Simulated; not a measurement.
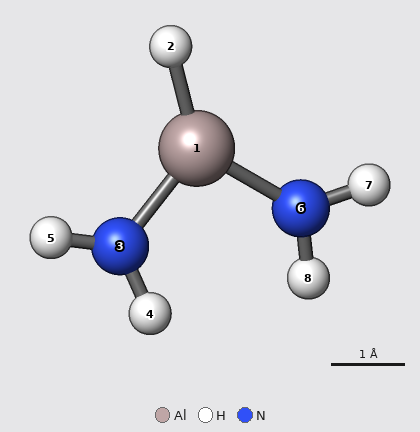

The starting structure (ball-and-stick view, seen at a tilt; atoms are numbered from 1 in the order of the input). Sticks mark near contacts. Bond lengths as drawn: Al–H 1.52 Å, Al–N 1.73 to 1.77 Å and H–N 1.00 to 1.02 Å.

## Molecular dynamics, with input and output: AlN$_{2}$H$_{5}$ (part 1 of 2)

The run: molecular dynamics of AlN$_{2}$H$_{5}$. Method and program: RKS PBE0-D4/def2-SVP.

It belongs to a series of runs on one base structure; here: dynamics from the last frame of an earlier run. Figures and captions count atoms from 1; the log counts them from 0 in places.

**Input**
```yaml
crystal:
  periodic: [false, false, false]
  atoms:
    - { symbol: Al, position_ang: [0.004892, 0.045164, 0.088217] }
    - { symbol: H, position_ang: [0.138748, 0.210684, 1.591254] }
    - { symbol: "N", position_ang: [1.316883, 0.079642, -1.034938] }
    - { symbol: H, position_ang: [1.093445, 0.224243, -2.024421] }
    - { symbol: H, position_ang: [2.258345, 0.113565, -0.713262] }
    - { symbol: "N", position_ang: [-1.32081, -0.140679, -1.064515] }
    - { symbol: H, position_ang: [-2.316583, -0.098314, -0.929577] }
    - { symbol: H, position_ang: [-1.28219, -0.313043, -2.071718] }
basis:
  gaussian: { orbitals: def2-SVP }
hamiltonian:
  xc: pbe0
  dispersion: d4
md:
  timestep: 0.5
  n_steps: 150
  ensemble: nvt_langevin
  temperature: 2000.0
  initial_velocities: maxwell_boltzmann
  seed: 912120
  friction: 0.02
```

Run as:
```bash
dft run input.yaml --threads 1 --pin off --max-ram 2048MiB --backend cpu --events-out ev --progress --plain --runs-dir out
```

**Output**
```
Engine: dft, x86_64-unknown-linux-gnu
Functional definition: PBE0
  parameter a = 0.25
  parameter kappa = 0.804
  parameter beta = 0.06672455060314922
  exchange = (1 - a)*pbe_x(kappa = kappa, mu = beta*pi^2/3) + a*exact_x
  correlation = pbe_c(beta = beta)
760 factors; integrals over basis functions are off by at most 6.3e-4 eV
mean field evaluation 1: about -9637.1744 eV, gradient 7.5e1 eV
mean field evaluation 2: about -9621.3878 eV, gradient 1.1e2 eV
mean field evaluation 4: about -9648.5101 eV, gradient 1.7e0 eV
mean field evaluation 8: about -9648.5179 eV, gradient 1.9e-2 eV
mean field -9648.51792342 eV, -354.5764936852 hartree, gradient 5.3e-5 eV, S^2 0.000000; 0 other end points of the search recorded, 0 dependent functions left out
the calculation of the forces begins
reference -9648.51795125 eV, -354.5764947080 hartree; 16, 16 occupied and 55, 55 virtual orbitals, 760 factors
md step     0: t =     0.00 fs  T =  1750.0 K  F+E_penalty+E_count = -9648.61219844 eV  E_kin = 1.809640 eV  (22 SCF iters)
these checks for a lower state are left out or cut short: starts, cluster_reference, orbital_swaps, neighbouring_geometries, increment
760 factors; integrals over basis functions are off by at most 5.0e-4 eV
mean field evaluation 16: about -9648.5350 eV, gradient 2.8e-2 eV
mean field -9648.53502367 eV, -354.5771221080 hartree, gradient 2.8e-5 eV, S^2 0.000000; 0 other end points of the search recorded, 0 dependent functions left out
the calculation of the forces begins
reference -9648.53505153 eV, -354.5771231318 hartree; 16, 16 occupied and 55, 55 virtual orbitals, 760 factors
md step     1: t =     0.50 fs  T =  1614.4 K  F+E_penalty+E_count = -9648.62918113 eV  E_kin = 1.669371 eV  (23 SCF iters, 3 dispersion substeps)
[... from here on the SCF iterations and repeated set-up lines of each step are left out, up to the last step ...]
md step     2: t =     1.00 fs  T =  1490.7 K  F+E_penalty+E_count = -9648.63525918 eV  E_kin = 1.541484 eV  (23 SCF iters, 3 dispersion substeps)
md step     3: t =     1.50 fs  T =  1450.9 K  F+E_penalty+E_count = -9648.63679010 eV  E_kin = 1.500340 eV  (23 SCF iters, 3 dispersion substeps)
md step     4: t =     2.00 fs  T =  1323.5 K  F+E_penalty+E_count = -9648.63343702 eV  E_kin = 1.368585 eV  (23 SCF iters, 3 dispersion substeps)
md step     5: t =     2.50 fs  T =  1426.4 K  F+E_penalty+E_count = -9648.62182887 eV  E_kin = 1.475055 eV  (23 SCF iters, 3 dispersion substeps)
md step     6: t =     3.00 fs  T =  1473.1 K  F+E_penalty+E_count = -9648.59537136 eV  E_kin = 1.523344 eV  (24 SCF iters, 3 dispersion substeps)
md step     7: t =     3.50 fs  T =  1344.3 K  F+E_penalty+E_count = -9648.55300401 eV  E_kin = 1.390092 eV  (23 SCF iters, 3 dispersion substeps)
md step     8: t =     4.00 fs  T =  1103.4 K  F+E_penalty+E_count = -9648.50071106 eV  E_kin = 1.141028 eV  (24 SCF iters, 3 dispersion substeps)
md step     9: t =     4.50 fs  T =   932.1 K  F+E_penalty+E_count = -9648.44960319 eV  E_kin = 0.963916 eV  (23 SCF iters, 3 dispersion substeps)
md step    10: t =     5.00 fs  T =   989.5 K  F+E_penalty+E_count = -9648.39441602 eV  E_kin = 1.023202 eV  (24 SCF iters, 3 dispersion substeps)
md step    11: t =     5.50 fs  T =  1014.2 K  F+E_penalty+E_count = -9648.33062657 eV  E_kin = 1.048810 eV  (23 SCF iters, 3 dispersion substeps)
md step    12: t =     6.00 fs  T =   997.2 K  F+E_penalty+E_count = -9648.26446477 eV  E_kin = 1.031223 eV  (23 SCF iters, 3 dispersion substeps)
md step    13: t =     6.50 fs  T =  1076.6 K  F+E_penalty+E_count = -9648.20400033 eV  E_kin = 1.113246 eV  (24 SCF iters, 3 dispersion substeps)
md step    14: t =     7.00 fs  T =  1183.5 K  F+E_penalty+E_count = -9648.15089296 eV  E_kin = 1.223835 eV  (23 SCF iters, 3 dispersion substeps)
md step    15: t =     7.50 fs  T =  1192.6 K  F+E_penalty+E_count = -9648.09553582 eV  E_kin = 1.233275 eV  (23 SCF iters, 3 dispersion substeps)
md step    16: t =     8.00 fs  T =  1048.0 K  F+E_penalty+E_count = -9648.03422739 eV  E_kin = 1.083697 eV  (23 SCF iters, 3 dispersion substeps)
md step    17: t =     8.50 fs  T =  1013.5 K  F+E_penalty+E_count = -9647.97344388 eV  E_kin = 1.047995 eV  (24 SCF iters, 3 dispersion substeps)
md step    18: t =     9.00 fs  T =   958.5 K  F+E_penalty+E_count = -9647.92052091 eV  E_kin = 0.991185 eV  (25 SCF iters, 3 dispersion substeps)
md step    19: t =     9.50 fs  T =   809.9 K  F+E_penalty+E_count = -9647.88107815 eV  E_kin = 0.837499 eV  (24 SCF iters, 3 dispersion substeps)
md step    20: t =    10.00 fs  T =   845.8 K  F+E_penalty+E_count = -9647.86870705 eV  E_kin = 0.874636 eV  (24 SCF iters, 3 dispersion substeps)
md step    21: t =    10.50 fs  T =   766.9 K  F+E_penalty+E_count = -9647.87278253 eV  E_kin = 0.793030 eV  (24 SCF iters, 3 dispersion substeps)
md step    22: t =    11.00 fs  T =   731.6 K  F+E_penalty+E_count = -9647.89328380 eV  E_kin = 0.756501 eV  (23 SCF iters, 3 dispersion substeps)
md step    23: t =    11.50 fs  T =   803.9 K  F+E_penalty+E_count = -9647.92668216 eV  E_kin = 0.831281 eV  (24 SCF iters, 3 dispersion substeps)
md step    24: t =    12.00 fs  T =   790.5 K  F+E_penalty+E_count = -9647.95636632 eV  E_kin = 0.817413 eV  (24 SCF iters, 3 dispersion substeps)
md step    25: t =    12.50 fs  T =   852.7 K  F+E_penalty+E_count = -9647.97512125 eV  E_kin = 0.881810 eV  (24 SCF iters, 3 dispersion substeps)
md step    26: t =    13.00 fs  T =   754.5 K  F+E_penalty+E_count = -9647.97398702 eV  E_kin = 0.780218 eV  (24 SCF iters, 3 dispersion substeps)
md step    27: t =    13.50 fs  T =   798.4 K  F+E_penalty+E_count = -9647.97238709 eV  E_kin = 0.825658 eV  (24 SCF iters, 3 dispersion substeps)
md step    28: t =    14.00 fs  T =   852.0 K  F+E_penalty+E_count = -9647.98344040 eV  E_kin = 0.881001 eV  (23 SCF iters, 3 dispersion substeps)
md step    29: t =    14.50 fs  T =   956.7 K  F+E_penalty+E_count = -9648.02096523 eV  E_kin = 0.989328 eV  (23 SCF iters, 3 dispersion substeps)
md step    30: t =    15.00 fs  T =   837.0 K  F+E_penalty+E_count = -9648.09060711 eV  E_kin = 0.865539 eV  (23 SCF iters, 3 dispersion substeps)
md step    31: t =    15.50 fs  T =   956.7 K  F+E_penalty+E_count = -9648.17724429 eV  E_kin = 0.989342 eV  (22 SCF iters, 3 dispersion substeps)
md step    32: t =    16.00 fs  T =  1303.3 K  F+E_penalty+E_count = -9648.27023667 eV  E_kin = 1.347695 eV  (23 SCF iters, 3 dispersion substeps)
md step    33: t =    16.50 fs  T =  1365.0 K  F+E_penalty+E_count = -9648.35728575 eV  E_kin = 1.411542 eV  (24 SCF iters, 3 dispersion substeps)
md step    34: t =    17.00 fs  T =  1412.7 K  F+E_penalty+E_count = -9648.41622936 eV  E_kin = 1.460828 eV  (24 SCF iters, 3 dispersion substeps)
md step    35: t =    17.50 fs  T =  1391.6 K  F+E_penalty+E_count = -9648.43801621 eV  E_kin = 1.438995 eV  (24 SCF iters, 3 dispersion substeps)
md step    36: t =    18.00 fs  T =  1606.3 K  F+E_penalty+E_count = -9648.43349342 eV  E_kin = 1.661032 eV  (24 SCF iters, 3 dispersion substeps)
md step    37: t =    18.50 fs  T =  1738.7 K  F+E_penalty+E_count = -9648.40548884 eV  E_kin = 1.797971 eV  (24 SCF iters, 3 dispersion substeps)
md step    38: t =    19.00 fs  T =  1675.4 K  F+E_penalty+E_count = -9648.36773425 eV  E_kin = 1.732530 eV  (24 SCF iters, 3 dispersion substeps)
md step    39: t =    19.50 fs  T =  1727.5 K  F+E_penalty+E_count = -9648.36346040 eV  E_kin = 1.786381 eV  (24 SCF iters, 3 dispersion substeps)
md step    40: t =    20.00 fs  T =  1877.0 K  F+E_penalty+E_count = -9648.39748289 eV  E_kin = 1.940937 eV  (24 SCF iters, 3 dispersion substeps)
md step    41: t =    20.50 fs  T =  2074.0 K  F+E_penalty+E_count = -9648.44467747 eV  E_kin = 2.144644 eV  (23 SCF iters, 3 dispersion substeps)
md step    42: t =    21.00 fs  T =  1939.9 K  F+E_penalty+E_count = -9648.49548102 eV  E_kin = 2.005980 eV  (23 SCF iters, 3 dispersion substeps)
md step    43: t =    21.50 fs  T =  1900.1 K  F+E_penalty+E_count = -9648.55328098 eV  E_kin = 1.964869 eV  (23 SCF iters, 3 dispersion substeps)
md step    44: t =    22.00 fs  T =  1943.3 K  F+E_penalty+E_count = -9648.60642356 eV  E_kin = 2.009488 eV  (24 SCF iters, 3 dispersion substeps)
md step    45: t =    22.50 fs  T =  1821.0 K  F+E_penalty+E_count = -9648.65111178 eV  E_kin = 1.883094 eV  (23 SCF iters, 3 dispersion substeps)
md step    46: t =    23.00 fs  T =  1886.2 K  F+E_penalty+E_count = -9648.68437895 eV  E_kin = 1.950524 eV  (24 SCF iters, 3 dispersion substeps)
md step    47: t =    23.50 fs  T =  1933.6 K  F+E_penalty+E_count = -9648.69388067 eV  E_kin = 1.999456 eV  (23 SCF iters, 3 dispersion substeps)
md step    48: t =    24.00 fs  T =  1958.1 K  F+E_penalty+E_count = -9648.66929409 eV  E_kin = 2.024857 eV  (23 SCF iters, 3 dispersion substeps)
md step    49: t =    24.50 fs  T =  1968.7 K  F+E_penalty+E_count = -9648.61829108 eV  E_kin = 2.035789 eV  (23 SCF iters, 3 dispersion substeps)
md step    50: t =    25.00 fs  T =  1782.8 K  F+E_penalty+E_count = -9648.56911768 eV  E_kin = 1.843580 eV  (23 SCF iters, 3 dispersion substeps)
md step    51: t =    25.50 fs  T =  1681.8 K  F+E_penalty+E_count = -9648.54085199 eV  E_kin = 1.739134 eV  (23 SCF iters, 3 dispersion substeps)
md step    52: t =    26.00 fs  T =  1585.9 K  F+E_penalty+E_count = -9648.53039825 eV  E_kin = 1.639991 eV  (23 SCF iters, 3 dispersion substeps)
md step    53: t =    26.50 fs  T =  1655.7 K  F+E_penalty+E_count = -9648.53934821 eV  E_kin = 1.712133 eV  (23 SCF iters, 3 dispersion substeps)
md step    54: t =    27.00 fs  T =  1858.0 K  F+E_penalty+E_count = -9648.55290482 eV  E_kin = 1.921359 eV  (24 SCF iters, 3 dispersion substeps)
md step    55: t =    27.50 fs  T =  1840.4 K  F+E_penalty+E_count = -9648.54931686 eV  E_kin = 1.903074 eV  (24 SCF iters, 3 dispersion substeps)
md step    56: t =    28.00 fs  T =  1747.1 K  F+E_penalty+E_count = -9648.52868492 eV  E_kin = 1.806621 eV  (24 SCF iters, 3 dispersion substeps)
md step    57: t =    28.50 fs  T =  1587.3 K  F+E_penalty+E_count = -9648.50005420 eV  E_kin = 1.641439 eV  (24 SCF iters, 3 dispersion substeps)
md step    58: t =    29.00 fs  T =  1429.0 K  F+E_penalty+E_count = -9648.48151160 eV  E_kin = 1.477685 eV  (23 SCF iters, 3 dispersion substeps)
md step    59: t =    29.50 fs  T =  1401.6 K  F+E_penalty+E_count = -9648.47826171 eV  E_kin = 1.449341 eV  (23 SCF iters, 3 dispersion substeps)
md step    60: t =    30.00 fs  T =  1448.3 K  F+E_penalty+E_count = -9648.48553213 eV  E_kin = 1.497677 eV  (24 SCF iters, 3 dispersion substeps)
md step    61: t =    30.50 fs  T =  1587.1 K  F+E_penalty+E_count = -9648.50126223 eV  E_kin = 1.641139 eV  (24 SCF iters, 3 dispersion substeps)
md step    62: t =    31.00 fs  T =  1397.0 K  F+E_penalty+E_count = -9648.51162186 eV  E_kin = 1.444652 eV  (24 SCF iters, 3 dispersion substeps)
md step    63: t =    31.50 fs  T =  1452.0 K  F+E_penalty+E_count = -9648.50416666 eV  E_kin = 1.501529 eV  (24 SCF iters, 3 dispersion substeps)
md step    64: t =    32.00 fs  T =  1437.1 K  F+E_penalty+E_count = -9648.47305963 eV  E_kin = 1.486099 eV  (24 SCF iters, 3 dispersion substeps)
md step    65: t =    32.50 fs  T =  1314.1 K  F+E_penalty+E_count = -9648.42230534 eV  E_kin = 1.358882 eV  (24 SCF iters, 3 dispersion substeps)
md step    66: t =    33.00 fs  T =  1312.4 K  F+E_penalty+E_count = -9648.37565737 eV  E_kin = 1.357145 eV  (24 SCF iters, 3 dispersion substeps)
md step    67: t =    33.50 fs  T =  1174.6 K  F+E_penalty+E_count = -9648.36769996 eV  E_kin = 1.214596 eV  (23 SCF iters, 3 dispersion substeps)
md step    68: t =    34.00 fs  T =  1324.6 K  F+E_penalty+E_count = -9648.40800129 eV  E_kin = 1.369739 eV  (21 SCF iters, 3 dispersion substeps)
md step    69: t =    34.50 fs  T =  1435.6 K  F+E_penalty+E_count = -9648.48960380 eV  E_kin = 1.484478 eV  (21 SCF iters, 3 dispersion substeps)
md step    70: t =    35.00 fs  T =  1810.0 K  F+E_penalty+E_count = -9648.59180288 eV  E_kin = 1.871683 eV  (23 SCF iters, 3 dispersion substeps)
md step    71: t =    35.50 fs  T =  1833.8 K  F+E_penalty+E_count = -9648.66651812 eV  E_kin = 1.896314 eV  (22 SCF iters, 3 dispersion substeps)
md step    72: t =    36.00 fs  T =  1875.4 K  F+E_penalty+E_count = -9648.69210958 eV  E_kin = 1.939285 eV  (23 SCF iters, 3 dispersion substeps)
md step    73: t =    36.50 fs  T =  2031.3 K  F+E_penalty+E_count = -9648.66877478 eV  E_kin = 2.100486 eV  (23 SCF iters, 3 dispersion substeps)
md step    74: t =    37.00 fs  T =  2150.1 K  F+E_penalty+E_count = -9648.60021653 eV  E_kin = 2.223401 eV  (23 SCF iters, 3 dispersion substeps)
md step    75: t =    37.50 fs  T =  1989.7 K  F+E_penalty+E_count = -9648.49765263 eV  E_kin = 2.057557 eV  (24 SCF iters, 3 dispersion substeps)
md step    76: t =    38.00 fs  T =  2113.4 K  F+E_penalty+E_count = -9648.39241201 eV  E_kin = 2.185395 eV  (22 SCF iters, 3 dispersion substeps)
md step    77: t =    38.50 fs  T =  2094.0 K  F+E_penalty+E_count = -9648.34540357 eV  E_kin = 2.165381 eV  (24 SCF iters, 3 dispersion substeps)
md step    78: t =    39.00 fs  T =  2184.4 K  F+E_penalty+E_count = -9648.38518040 eV  E_kin = 2.258850 eV  (24 SCF iters, 3 dispersion substeps)
md step    79: t =    39.50 fs  T =  2177.6 K  F+E_penalty+E_count = -9648.48210618 eV  E_kin = 2.251808 eV  (23 SCF iters, 3 dispersion substeps)
md step    80: t =    40.00 fs  T =  2096.9 K  F+E_penalty+E_count = -9648.58452047 eV  E_kin = 2.168387 eV  (24 SCF iters, 3 dispersion substeps)
md step    81: t =    40.50 fs  T =  2093.2 K  F+E_penalty+E_count = -9648.65155930 eV  E_kin = 2.164499 eV  (23 SCF iters, 3 dispersion substeps)
md step    82: t =    41.00 fs  T =  2003.3 K  F+E_penalty+E_count = -9648.65898560 eV  E_kin = 2.071525 eV  (23 SCF iters, 3 dispersion substeps)
md step    83: t =    41.50 fs  T =  1888.3 K  F+E_penalty+E_count = -9648.61497457 eV  E_kin = 1.952620 eV  (24 SCF iters, 3 dispersion substeps)
md step    84: t =    42.00 fs  T =  1918.6 K  F+E_penalty+E_count = -9648.53263483 eV  E_kin = 1.984010 eV  (24 SCF iters, 3 dispersion substeps)
md step    85: t =    42.50 fs  T =  1907.0 K  F+E_penalty+E_count = -9648.42643071 eV  E_kin = 1.971982 eV  (24 SCF iters, 3 dispersion substeps)
md step    86: t =    43.00 fs  T =  1794.3 K  F+E_penalty+E_count = -9648.35121616 eV  E_kin = 1.855472 eV  (24 SCF iters, 3 dispersion substeps)
md step    87: t =    43.50 fs  T =  1762.2 K  F+E_penalty+E_count = -9648.33019231 eV  E_kin = 1.822285 eV  (23 SCF iters, 3 dispersion substeps)
md step    88: t =    44.00 fs  T =  1754.6 K  F+E_penalty+E_count = -9648.33833454 eV  E_kin = 1.814442 eV  (23 SCF iters, 3 dispersion substeps)
md step    89: t =    44.50 fs  T =  1859.1 K  F+E_penalty+E_count = -9648.35502433 eV  E_kin = 1.922442 eV  (23 SCF iters, 3 dispersion substeps)
md step    90: t =    45.00 fs  T =  1704.4 K  F+E_penalty+E_count = -9648.34670918 eV  E_kin = 1.762518 eV  (24 SCF iters, 3 dispersion substeps)
md step    91: t =    45.50 fs  T =  1548.1 K  F+E_penalty+E_count = -9648.29922803 eV  E_kin = 1.600811 eV  (24 SCF iters, 3 dispersion substeps)
md step    92: t =    46.00 fs  T =  1491.0 K  F+E_penalty+E_count = -9648.21817997 eV  E_kin = 1.541813 eV  (24 SCF iters, 3 dispersion substeps)
md step    93: t =    46.50 fs  T =  1316.0 K  F+E_penalty+E_count = -9648.12678078 eV  E_kin = 1.360855 eV  (24 SCF iters, 3 dispersion substeps)
md step    94: t =    47.00 fs  T =  1305.9 K  F+E_penalty+E_count = -9648.05959261 eV  E_kin = 1.350385 eV  (23 SCF iters, 3 dispersion substeps)
md step    95: t =    47.50 fs  T =  1312.7 K  F+E_penalty+E_count = -9648.03696890 eV  E_kin = 1.357404 eV  (23 SCF iters, 3 dispersion substeps)
md step    96: t =    48.00 fs  T =  1394.6 K  F+E_penalty+E_count = -9648.05538433 eV  E_kin = 1.442170 eV  (23 SCF iters, 3 dispersion substeps)
md step    97: t =    48.50 fs  T =  1402.3 K  F+E_penalty+E_count = -9648.10598629 eV  E_kin = 1.450111 eV  (23 SCF iters, 3 dispersion substeps)
md step    98: t =    49.00 fs  T =  1579.2 K  F+E_penalty+E_count = -9648.17621530 eV  E_kin = 1.633002 eV  (23 SCF iters, 3 dispersion substeps)
md step    99: t =    49.50 fs  T =  1615.4 K  F+E_penalty+E_count = -9648.21427009 eV  E_kin = 1.670411 eV  (24 SCF iters, 3 dispersion substeps)
md step   100: t =    50.00 fs  T =  1580.4 K  F+E_penalty+E_count = -9648.19622249 eV  E_kin = 1.634280 eV  (24 SCF iters, 3 dispersion substeps)
md step   101: t =    50.50 fs  T =  1432.2 K  F+E_penalty+E_count = -9648.12548336 eV  E_kin = 1.481005 eV  (24 SCF iters, 3 dispersion substeps)
md step   102: t =    51.00 fs  T =  1224.9 K  F+E_penalty+E_count = -9648.04987064 eV  E_kin = 1.266652 eV  (23 SCF iters, 3 dispersion substeps)
md step   103: t =    51.50 fs  T =  1223.2 K  F+E_penalty+E_count = -9648.05245595 eV  E_kin = 1.264921 eV  (23 SCF iters, 3 dispersion substeps)
md step   104: t =    52.00 fs  T =  1349.6 K  F+E_penalty+E_count = -9648.15289419 eV  E_kin = 1.395607 eV  (23 SCF iters, 3 dispersion substeps)
md step   105: t =    52.50 fs  T =  1593.8 K  F+E_penalty+E_count = -9648.30499136 eV  E_kin = 1.648134 eV  (23 SCF iters, 3 dispersion substeps)
md step   106: t =    53.00 fs  T =  1693.3 K  F+E_penalty+E_count = -9648.43126081 eV  E_kin = 1.750995 eV  (24 SCF iters, 3 dispersion substeps)
md step   107: t =    53.50 fs  T =  1540.3 K  F+E_penalty+E_count = -9648.48941949 eV  E_kin = 1.592833 eV  (22 SCF iters, 3 dispersion substeps)
md step   108: t =    54.00 fs  T =  1506.1 K  F+E_penalty+E_count = -9648.48100570 eV  E_kin = 1.557397 eV  (23 SCF iters, 3 dispersion substeps)
md step   109: t =    54.50 fs  T =  1398.0 K  F+E_penalty+E_count = -9648.45040874 eV  E_kin = 1.445693 eV  (23 SCF iters, 3 dispersion substeps)
md step   110: t =    55.00 fs  T =  1539.6 K  F+E_penalty+E_count = -9648.43529249 eV  E_kin = 1.592047 eV  (23 SCF iters, 3 dispersion substeps)
md step   111: t =    55.50 fs  T =  1422.6 K  F+E_penalty+E_count = -9648.42231623 eV  E_kin = 1.471049 eV  (24 SCF iters, 3 dispersion substeps)
md step   112: t =    56.00 fs  T =  1262.3 K  F+E_penalty+E_count = -9648.39824253 eV  E_kin = 1.305276 eV  (23 SCF iters, 3 dispersion substeps)
md step   113: t =    56.50 fs  T =  1405.5 K  F+E_penalty+E_count = -9648.37875205 eV  E_kin = 1.453384 eV  (23 SCF iters, 3 dispersion substeps)
md step   114: t =    57.00 fs  T =  1468.5 K  F+E_penalty+E_count = -9648.38705320 eV  E_kin = 1.518512 eV  (23 SCF iters, 3 dispersion substeps)
md step   115: t =    57.50 fs  T =  1609.8 K  F+E_penalty+E_count = -9648.43409771 eV  E_kin = 1.664646 eV  (23 SCF iters, 3 dispersion substeps)
md step   116: t =    58.00 fs  T =  1719.7 K  F+E_penalty+E_count = -9648.50125807 eV  E_kin = 1.778308 eV  (24 SCF iters, 3 dispersion substeps)
```

Run time: the PBE0-D4/def2-SVP dynamics run behind this (8 atoms in its input) took 5.6 min on one thread of AMD EPYC 7R43 (Zen 3), with a peak memory of 0.14 GiB. The host was shared, and the program was a development build.
